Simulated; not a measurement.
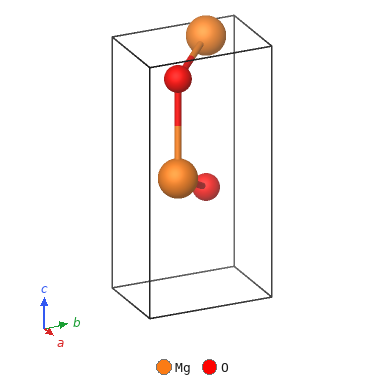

System: MgO, space group P6_3mc (No. 186) (cell built by us, not taken from a database). The picture shows the cell.

Input of the run:
```
crystal:
  lattice:
    - [3.1895707112, 0.0, 0.0]
    - [-1.5947853556, 2.7622492631, 0.0]
    - [0.0, 0.0, 4.8833352865]
  atoms:
    - { symbol: Mg, position: [0.3333333333, 0.6666666667, -0.0107582395] }
    - { symbol: Mg, position: [0.6666666667, 0.3333333333, 0.4892417605] }
    - { symbol: O, position: [0.3333333333, 0.6666666667, 0.3857582395] }
    - { symbol: O, position: [0.6666666667, 0.3333333333, 0.8857582395] }
kpoints:
  mp_grid: { grid: [9, 9, 4] }
hamiltonian:
  xc: r2scan
scf:
  occupations: { method: fixed }
dielectric: {}
```

Command:
```bash
dft run input.yaml --threads 2 --pin off --max-ram 20275MiB --backend cpu --events-out ev --progress --plain --runs-dir out
```

How it was computed, with an electronic-structure code: Born effective charges by linear response at the zone centre, in units of the proton charge, Cartesian axes of the given cell; DFT, r2SCAN, plane waves, PAW. Level: r2SCAN, no spin polarisation.

- periodic directions: 3
- potentials: PAW
- wave cutoff: 500 eV
- k mesh: 9×9×4

Describe the result: the mean Born effective charge of each atom. The cases: Mg 1; Mg 2; O 1; O 2.

All are equal in size, 1.81 e, and the charges add up to 0.00 e. The diagonal components of each atom differ by at most 0.11 e.

```csv
atom,mean Born effective charge (e),Born charge xx (e),Born charge zz (e)
Mg 1,1.813,1.775,1.889
Mg 2,1.813,1.775,1.889
O 1,-1.813,-1.775,-1.889
O 2,-1.813,-1.775,-1.889
```

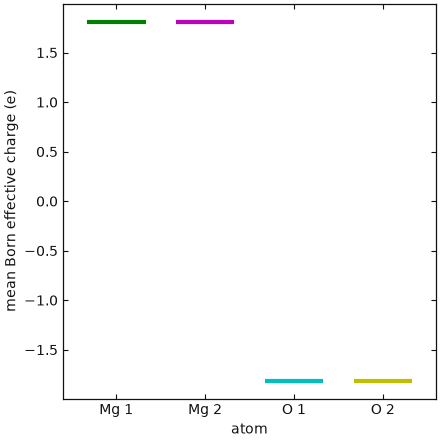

Run time: the run behind this (4 atoms in its input) took 52 s (wall time) on 2 threads of AMD EPYC 7R13 (Zen 3), with a peak memory of 1.1 GiB. The host was shared with other jobs. The program was a development build.
